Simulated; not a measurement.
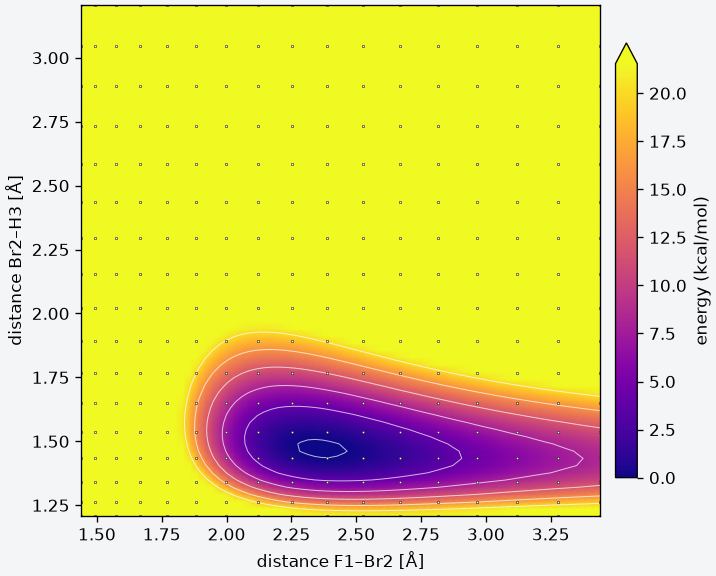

The system F⁻ + BrH. First axis: distance F1–Br2. Second axis: distance Br2–H3. Nothing is relaxed (the angle F1–Br2–H3 is fixed at 180 degrees). Grid: 17 × 17 points. Points are written as (first, second). Energies: kcal/mol, counted from the lowest grid point. The reference is spin-restricted, so regions where a bond is pulled apart into radicals lie too high. Level of theory: RKS PBE0-D4/def2-TZVPD.

The picture shows a smooth colour map with a few white contour lines, dots at the grid points, one colour for all values above the top of the scale. Between grid points the surface is interpolated.

### Estimate the position of the minimum and the force constants in these coordinates.

The interpolated minimum is at distance F1–Br2 ≈ 2.360 Å, distance Br2–H3 ≈ 1.471 Å. The curvatures there are about 2.9 eV/Å² and 20 eV/Å², with a cross term of about 1.8 eV/Å². Round the minimum the valley is somewhat tilted: raising distance F1–Br2 shifts the best value of distance Br2–H3 downwards (coupling k₁₂/√(k₁₁k₂₂) about 0.2). (1 eV is 23.1 kcal/mol.)

Run time: the run behind this (3 atoms in its input) took 19 min on one thread of Arm Neoverse N1. Launch command: `dft run input.yaml --threads 1 --pin off --max-ram 2560MiB --backend cpu --events-out ev --progress --plain --runs-dir out`. The host was shared with other jobs. The program was a development build.
